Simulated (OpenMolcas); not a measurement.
# C5H12Si (vinyltrimethylsilane), step by step

Wanted: the energy (HF/ANO-RCC-MB), then the energy (CASSCF(2,2)/ANO-RCC-VDZP), then an energy scan (CASPT2(2,2)/ANO-RCC-VDZP), then an energy scan (SC-NEVPT2(2,2)/ANO-RCC-VDZP), then an energy scan (MC-PDFT[tPBE](2,2)/ANO-RCC-VDZP) of C5H12Si (vinyltrimethylsilane). 

The calculation is run with OpenMolcas 26.06.

### Step 1. Starting point

The species is C5H12Si (18 atoms), meant as a singlet with charge 0. As SMILES, `C=C[Si](C)(C)C`. The shape is that of a PBE0-D4/def2-TZVP optimisation. This is one conformer, not always the lowest.

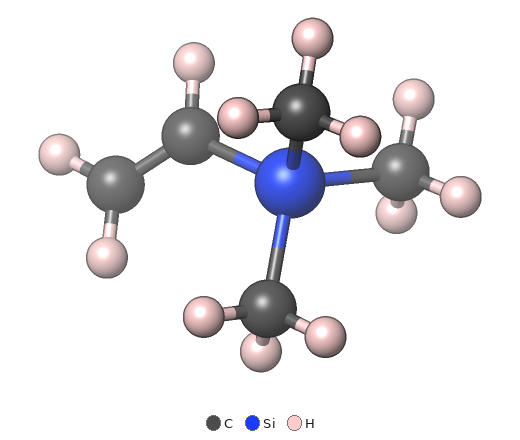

Viewed from a chosen angle; carbon dark grey, silicon blue, hydrogen pink.

### Step 2. The energy at HF/ANO-RCC-MB (DKH2) (run 1)

The input, input.xyz:

```xyz
18

C     -2.463470    -0.560850     0.441110
C     -1.600000     0.041460    -0.372240
Si     0.250010     0.097990    -0.111240
C      0.693770    -0.817270     1.461280
C      0.791320     1.889350     0.012330
C      1.095130    -0.702450    -1.581740
H     -3.533840    -0.570330     0.252000
H     -2.138230    -1.076560     1.340760
H     -2.008990     0.536650    -1.254490
H      0.218540    -0.365270     2.335650
H      1.775050    -0.792910     1.621980
H      0.389440    -1.865980     1.413780
H      0.321910     2.383320     0.866720
H      1.875770     1.963820     0.132240
H      0.516990     2.446350    -0.887640
H      0.807560    -1.752570    -1.676110
H      0.825840    -0.197420    -2.513330
H      2.183160    -0.657310    -1.481070
```

The input, step1.input:

```
&GATEWAY
 Coord=input.xyz
 Basis=ANO-RCC-MB
 Group=NoSym

&SEWARD

&SCF
 PrOrbitals=0

&LOCALISATION
 Occupied
 Freeze
 Pipek-Mezey

&LOCALISATION
 FileOrb=$Project.LocOrb
 Virtual
 Pipek-Mezey
```

On the command line:

```console
export MOLCAS_MEM=1860
pymolcas step1.input > step1.log
```

Output, shortened:

```text
--- Start Module: gateway ---
[...]
--- Stop Module: gateway /rc=_RC_ALL_IS_WELL_ ---
[...]
      Basis functions           46
[...]
       Convergence after   9 Iterations
[...]
::    Total SCF energy                               -485.6600387275
[...]
      Total spin, S                                     0.0000000000
[...]
      Total electronic charge=   56.000000
      Total            charge=   -0.000000
[...]
      Dipole Moment (debye):
      Origin of the operator (angstrom)=   -0.0955    0.0100   -0.0343
                   X=  2.9002E-01               Y=  4.2921E-02               Z= -1.4456E-02           Total=  2.9353E-01
      Quadrupole Moment (debye*angstrom):
[...]
--- Start Module: localisation ---
[...]
--- Stop Module: localisation /rc=_RC_ALL_IS_WELL_ ---
--- Start Module: localisation ---
[...]
--- Stop Module: localisation /rc=_RC_ALL_IS_WELL_ ---
[...]
```

Wall time 14 s (1 thread of AMD EPYC 7R43 (Zen 3), shared host); peak memory 0.41 GiB.

### Step 3. A single-point energy at CASSCF(2,2)/ANO-RCC-VDZP (DKH2, RICD fitting) (run 2)

input.xyz is that of step 2.

The input, step2.inp:

```
>>> EXPORT MOLCAS_PRINT=2

&GATEWAY
  Coord=input.xyz
  Basis=ANO-RCC-MB
  Group=NoSym

&SEWARD

&RASSCF
  FileOrb=$CurrDir/step1.LocOrb
  Alter=2
  1 27 28
  1 29 30
  Spin=1
  Nactel=2 0 0
  Inactive=27
  Ras2=2
  OrbListing=Nothing
>>> COPY $Project.RunFile RUNFIL1
>>> COPY $Project.RasOrb INPORB

&GATEWAY
  Coord=input.xyz
  Basis=ANO-RCC-VDZP
  Group=NoSym
  RICD

&SEWARD
>>> COPY $Project.RunFile RUNFIL2

&EXPBAS

&RASSCF
  FileOrb=$Project.ExpOrb
  Spin=1
  Nactel=2 0 0
  Inactive=27
  Ras2=2
  OrbListing=Nothing
  OrbAppear=Compact
```

On the command line:

```console
export MOLCAS_MEM=1860
pymolcas step2.inp > step2.log
```

Output, shortened:

```text
--- Start Module: gateway ---
[...]
      Basis functions           46
[...]
      Number of active orbitals                  2
[...]
      Spin quantum number                      0.0
[...]
      Active orbitals                            2
[...]
      Number of CSFs                             3
[...]
      Number of root(s) required                 1
[...]
      Convergence after 13 iterations
[...]
      printout of CI-coefficients larger than  0.05 for root  1
      energy=    -485.670604
      conf/sym  11     Coeff  Weight
             1  20   0.99582 0.99166
             3  02  -0.09130 0.00834
      Natural orbitals and occupation numbers for root  1
      sym 1:   1.983329   0.016671
      ************************************************************************************************************************
      *                                                    Final results                                                     *
[...]
::    RASSCF root number  1 Total energy:   -485.67060430
[...]
      Basis functions          148
[...]
      Convergence after 14 iterations
[...]
::    RASSCF root number  1 Total energy:   -486.04083962
[...]
      Total electronic charge=   56.000000
      Total            charge=   -0.000000
[...]
```

Wall time 50 s (1 thread of AMD EPYC 7R43 (Zen 3), shared host); peak memory 0.41 GiB.

### Step 4. An energy scan at CASPT2(2,2)/ANO-RCC-VDZP (DKH2, RICD fitting, ipea shift 0.25 Eh, pt2 variant SS) (run 3)

The input, step3.inp:

```
>>> COPY $CurrDir/step2.RasOrb $Project.RasOrb
>>> ForEach K in (1, 2, 3, 4, 5, 6, 7, 8, 9)
&gateway
coord=$CurrDir/point$K.xyz
basis=ANO-RCC-VDZP
group=NoSym
ricd
&seward
&rasscf
fileorb=$Project.RasOrb
spin=1
nactel=2 0 0
inactive=27
ras2=2
orblisting=Nothing
orbappear=Compact
&caspt2
imaginary=0.2
frozen=10
>>> EndDo
```

On the command line:

```console
export MOLCAS_MEM=1860
pymolcas step3.inp > step3.log
```

Output:

```text
--- Start Module: gateway ---

                                              &GATEWAY

                       available to each process: 1.9 GB of memory, 1 thread

++    Symmetry information:
      ---------------------

                    Character Table for C1

                             E
                    a        1  x, y, xy, Rz, z, xz, Ry, yz, Rx, I
--

++    Basis set information:
      ----------------------

      Basis set label: C.ANO-RCC...3S2P1D.

      Electronic valence basis set:
      ------------------
      Associated Effective Charge   6.000000 au
      Associated Actual Charge      6.000000 au
      Nuclear Model: Point charge

      Shell  nPrim  nBasis  Cartesian Spherical Contaminant
         s      14       3        X
         p       9       2        X
         d       4       1                 X

      Basis set label: SI.ANO-RCC...4S3P1D.

      Electronic valence basis set:
      ------------------
      Associated Effective Charge  14.000000 au
      Associated Actual Charge     14.000000 au
      Nuclear Model: Point charge

      Shell  nPrim  nBasis  Cartesian Spherical Contaminant
         s      17       4        X
         p      12       3        X
         d       5       1                 X

      Basis set label: C.ANO-RCC...3S2P1D.

      Electronic valence basis set:
      ------------------
      Associated Effective Charge   6.000000 au
      Associated Actual Charge      6.000000 au
      Nuclear Model: Point charge

      Shell  nPrim  nBasis  Cartesian Spherical Contaminant
         s      14       3        X
         p       9       2        X
         d       4       1                 X

      Basis set label: H.ANO-RCC...2S1P.

      Electronic valence basis set:
      ------------------
      Associated Effective Charge   1.000000 au
      Associated Actual Charge      1.000000 au
      Nuclear Model: Point charge

      Shell  nPrim  nBasis  Cartesian Spherical Contaminant
         s       8       2        X
         p       4       1        X
--

++    Molecular structure info:
      -------------------------

                    ************************************************
                    **** Cartesian Coordinates / bohr, angstrom ****
                    ************************************************

     Center  Label                x              y              z                     x              y              z
        1      C1              -4.305184      -1.049155       0.882969             -2.278205      -0.555189       0.467247
        2      C2              -2.673462       0.089046      -0.654040             -1.414735       0.047121      -0.346103
        3      SI3              0.472450       0.185174      -0.210213              0.250010       0.097990      -0.111240
[... 14 lines of this table left out ...]
       18      H18              4.125574      -1.242136      -2.798817              2.183160      -0.657310      -1.481070

                    *************************************************
                    **** InterNuclear Distances / bohr, angstrom ****
                    *************************************************

     Atom centers         bohr        angstrom
    8 H8        1 C1      2.053732        1.086788
    7 H7        1 C1      2.054111        1.086989
    9 H9        2 C2      2.062185        1.091261
   13 H13       5 C5      2.065199        1.092856
   16 H16       6 C6
   10 H10       4 C4      2.065485        1.093008
   12 H12       4 C4
   15 H15       5 C5      2.066148        1.093358
   17 H17       6 C6
   11 H11       4 C4      2.066279        1.093428
   14 H14       5 C5      2.066600        1.093598
   18 H18       6 C6
    2 C2        1 C1      2.514043        1.330374
    3 SI3       2 C2      3.178519        1.682000
   12 H12      11 H11     3.335108        1.764863
[... 5 lines of this table left out ...]
   14 H14      13 H13     3.343219        1.769155
   18 H18      16 H16
   12 H12      10 H10     3.343898        1.769515
    8 H8        7 H7      3.479044        1.841031
    4 C4        3 SI3     3.539111        1.872817
[... 14 lines of this table left out ...]
   15 H15       3 SI3     4.701155        2.487744
   17 H17       3 SI3
   12 H12       3 SI3     4.706255        2.490443
   10 H10       3 SI3     4.706469        2.490556
    8 H8        4 C4      5.027681        2.660534
[... 4 lines of this table left out ...]
    4 C4        2 C2      5.496342        2.908539
--

            Nuclear Potential Energy            306.62111198 au

--- Stop Module: gateway /rc=_RC_ALL_IS_WELL_ ---
--- Module gateway spent 1 second ---

--- Start Module: seward ---

                                              &SEWARD

                       available to each process: 1.9 GB of memory, 1 thread

[... 132 lines left out ...]
      Convergence after 11 iterations
[... 12 lines left out ...]
      conf/sym  11     Coeff  Weight
[... 14 lines left out ...]
      RASSCF energy for state  1                   -486.01733921
[... 47 lines left out ...]
      Dipole Moment (debye):
[... 116 lines left out ...]
      Imaginary shift                            0.20
[... 51 lines left out ...]
      Total energy:            -486.8397253703
[... 289 lines left out ...]
                                         RASSCF iterations: Energy and convergence statistics
[... 21 lines left out ...]
      energy=    -486.040834
[... 11 lines left out ...]
++    Final optimization conditions:
[... 17 lines left out ...]
      Von Neumann Entropy (Root   1) =  0.06128
[... 107 lines left out ...]
 ###    WARNING: User changed nr of frozen orbitals.                         ###
[... 89 lines left out ...]
      Reference energy:        -486.0408341700
[... 221 lines left out ...]
      Nuclear repulsion energy =  293.93895636
[... 89 lines left out ...]
      printout of CI-coefficients larger than  0.05 for root  1
[... 9 lines left out ...]
      *                                                    Final results                                                     *
[... 19 lines left out ...]
::    RASSCF root number  1 Total energy:   -486.03586378
[... 96 lines left out ...]
      Spin density orbitals for root   1 are written to the SPDORB.1 file
[... 98 lines left out ...]
  FINAL CASPT2 RESULT:
[... 27 lines left out ...]
::    CASPT2 Root  1     Total energy:   -486.85048867
[... 278 lines left out ...]
      Note: transformation to natural orbitals
[... 8 lines left out ...]
      Natural orbitals and occupation numbers for root  1
[... 20 lines left out ...]
      Final state energy(ies):
[... 97 lines left out ...]
      Natural orbitals for root   1 are written to the RASORB.1 file
[... 72 lines left out ...]
 Compute H0 matrices for state    1
[... 34 lines left out ...]
      Reference weight:           0.76956
[... 292 lines left out ...]
      Convergence after 10 iterations
[... 12 lines left out ...]
      conf/sym  11     Coeff  Weight
[... 14 lines left out ...]
      RASSCF energy for state  1                   -485.96671808
[... 47 lines left out ...]
      Dipole Moment (debye):
[... 114 lines left out ...]
      Imaginary shift                            0.20
[... 49 lines left out ...]
      Total energy:            -486.7752999437
[... 284 lines left out ...]
                                         RASSCF iterations: Energy and convergence statistics
[... 21 lines left out ...]
      energy=    -485.927478
[... 11 lines left out ...]
++    Final optimization conditions:
[... 17 lines left out ...]
      Von Neumann Entropy (Root   1) =  0.53879
[... 106 lines left out ...]
 ###    WARNING: User changed nr of frozen orbitals.                         ###
[... 87 lines left out ...]
      Reference energy:        -485.9274778349
[... 219 lines left out ...]
      Nuclear repulsion energy =  260.55647458
[... 89 lines left out ...]
      printout of CI-coefficients larger than  0.05 for root  1
[... 9 lines left out ...]
      *                                                    Final results                                                     *
[... 19 lines left out ...]
::    RASSCF root number  1 Total energy:   -485.90410324
[... 95 lines left out ...]
      Spin density orbitals for root   1 are written to the SPDORB.1 file
[... 96 lines left out ...]
  FINAL CASPT2 RESULT:
[... 29 lines left out ...]
::    CASPT2 Root  1     Total energy:   -486.70566951
[... 278 lines left out ...]
      Note: transformation to natural orbitals
[... 8 lines left out ...]
      Natural orbitals and occupation numbers for root  1
[... 20 lines left out ...]
      Final state energy(ies):
[... 97 lines left out ...]
      Natural orbitals for root   1 are written to the RASORB.1 file
[... 72 lines left out ...]
 Compute H0 matrices for state    1
[... 32 lines left out ...]
      Reference weight:           0.77018
[... 294 lines left out ...]
      Convergence after  9 iterations
[... 12 lines left out ...]
      conf/sym  11     Coeff  Weight
[... 14 lines left out ...]
      RASSCF energy for state  1                   -485.89422646
[... 47 lines left out ...]
      Dipole Moment (debye):
[... 37 lines left out ...]
++    Natural Bond Order analysis
      ---------------------------
      Based on LoProp computed density
      -------------------------------------------------------------------------------------
      Atom A       Atom B       Bond Order
      -------------------------------------------------------------------------------------
      NBO located      0.998 non-bonded electrons on atom C1
      NBO located      0.998 non-bonded electrons on atom C2
      NBO located      0.997 non-bonded electrons on atom SI3
      NBO located      1.000 non-bonded electrons on atom SI3
      NBO located      1.000 non-bonded electrons on atom SI3
      NBO located      0.999 non-bonded electrons on atom SI3
      NBO located      0.999 non-bonded electrons on atom SI3
      NBO located      0.998 non-bonded electrons on atom C4
      NBO located      0.998 non-bonded electrons on atom C5
      NBO located      0.998 non-bonded electrons on atom C6
      The remaining   24.297 electrons are to be considered as diffuse
--

--

      Average orbitals are written to the RASORB file
      Natural orbitals for root   1 are written to the RASORB.1 file
      Spin density orbitals for root   1 are written to the SPDORB.1 file

--- Stop Module: rasscf /rc=_RC_ALL_IS_WELL_ ---
--- Module rasscf spent 15 seconds ---

--- Start Module: caspt2 ---

                                              &CASPT2

                       available to each process: 1.9 GB of memory, 1 thread

 ###############################################################################
 ###    WARNING: User changed nr of frozen orbitals.                         ###
 ###############################################################################

++    Wave function specifications:
      -----------------------------

      Number of closed shell electrons          34
      Number of electrons in active shells       2
      Max number of holes in RAS1 space          0
      Max number of electrons in RAS3 space      0
      Number of inactive orbitals               17
      Number of active orbitals                  2
      Number of secondary orbitals             119
      Spin quantum number                      0.0
      State symmetry                             1
      Number of CSFs                             3
      Number of CASSCF root(s) available         1
      CASPT2 state passed to geometry opt.       1
      A file JOBMIX will be created
      This is a CASSCF or RASSCF reference function
--

++    Orbital specifications:
      -----------------------

      Symmetry species                           1
                                                 a
      Frozen orbitals                           10
      Inactive orbitals                         17
      Active orbitals                            2
      Secondary orbitals                       119
      Deleted orbitals                           0
      Number of basis functions                148
--

++    CASPT2 specifications:
      ----------------------

      Type of calculation                        SS-CASPT2
      Fock operator                              state-specific
      IPEA shift                                 0.25
      Real shift                                 0.00
      Imaginary shift                            0.20
      The input orbitals will be transformed to quasi-canonical
--

--------------------------------------------------------------------------------
 Estimated memory requirements:
  POLY3 :                   250070
  RHS:                     2511016
  SIGMA :                  2434840
  PRPCTL:                        0
 Available workspace:    232472436

++ CASPT2 computation for group   1

********************************************************************************
 Multi-State initialization phase begins for group   1
--------------------------------------------------------------------------------
********************************************************************************
 Compute H0 matrices for state    1
--------------------------------------------------------------------------------
--------------------------------------------------------------------------------
 H0 matrices have been computed.

********************************************************************************
  CASPT2 EQUATION SOLUTION
--------------------------------------------------------------------------------

  Total nr of CASPT2 parameters:
   Before reduction:     2643840
   After  reduction:     2613189

 Variance of |WF0>:       2.4377061286

 The contributions to the second order correlation energy in atomic units.
-----------------------------------------------------------------------------------------------------------------------------
  IT.      VJTU        VJTI        ATVX        AIVX        VJAI        BVAT        BJAT        BJAI        TOTAL       RNORM
-----------------------------------------------------------------------------------------------------------------------------
   1     0.000000   -0.000005   -0.000000   -0.006883   -0.018839   -0.000024   -0.053159   -0.712776   -0.791686    0.001515
   2     0.000000   -0.000005   -0.000000   -0.006945   -0.018850   -0.000024   -0.053200   -0.712805   -0.791829    0.000186
   3     0.000000   -0.000005   -0.000000   -0.006947   -0.018849   -0.000024   -0.053198   -0.712802   -0.791825    0.000018
   4     0.000000   -0.000005   -0.000000   -0.006946   -0.018848   -0.000024   -0.053197   -0.712802   -0.791823    0.000002
-----------------------------------------------------------------------------------------------------------------------------

  FINAL CASPT2 RESULT:

      Reference energy:        -485.8942264603
      E2 (Non-variational):      -0.7918226888
      Shift correction:          -0.0051790288
      E2 (Variational):          -0.7970017176
      Total energy:            -486.6912281779
      Residual norm:              0.0000001696
      Reference weight:           0.77077

      Contributions to the CASPT2 correlation energy
      Active & Virtual Only:         -0.0000244757
      One Inactive Excited:          -0.0601434248
      Two Inactive Excited:          -0.7316547883

++ Denominators, etc.
--------------------------------------------------------------------------------------------------------------
 Report on small energy denominators, large coefficients, and large energy contributions.
CASE  SYMM ACTIVE-MIX  NON-ACTIVE INDICES          DENOMINATOR     RHS VALUE       COEFFICIENT     CONTRIBUTION
ATVX     1  Mu1.0001  Se1.030                       0.27039231     -0.00000025      0.00070511     -0.00000000
ATVX     1  Mu1.0001  Se1.031                       0.28665842      0.00000037     -0.00009253     -0.00000000
AIVX     1  Mu1.0003  In1.027 Se1.036               0.71039403     -0.02049373      0.02680831     -0.00054940
BJAIP    1  Se1.036 In1.027 Se1.036 In1.027         1.11200742      0.10455896     -0.09108094     -0.00952333
BJAIP    1  Se1.036 In1.027 Se1.077 In1.027         1.83199050     -0.07235689      0.03903114     -0.00282417
--

   (Skipping property calculation,
    use PROP keyword to activate)
--

  Total CASPT2 energies:
::    CASPT2 Root  1     Total energy:   -486.69122818

  A NEW JOBIPH FILE NAMED 'JOBMIX' IS PREPARED.
********************************************************************************
--- Stop Module: caspt2 /rc=_RC_ALL_IS_WELL_ ---
--- Module caspt2 spent 6 seconds ---

>>> END FOREACH

.##################.
.# Happy landing! #.
.##################.

    Timing: Wall=332.59 User=311.48 System=19.70
```

It took 5.6 min on 1 thread of AMD EPYC 7R43 (Zen 3), shared host; peak memory 0.19 GiB.

The scan, from its lowest point:

```tsv
Si3–C2 (Å)	energy (kJ/mol)
1.682	49.7
1.869	0.0
2.056	21.5
2.336	101.8
2.710	218.9
3.178	329.8
3.738	401.7
4.486	432.5
5.608	439.6
```

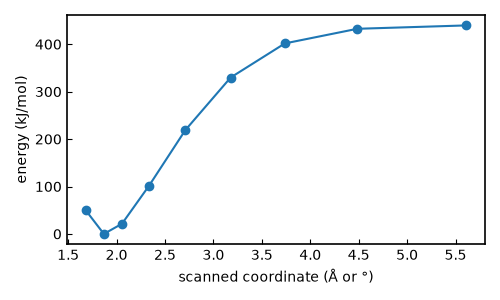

Energy along the scan.

(Part 1 of 3 ends here.)
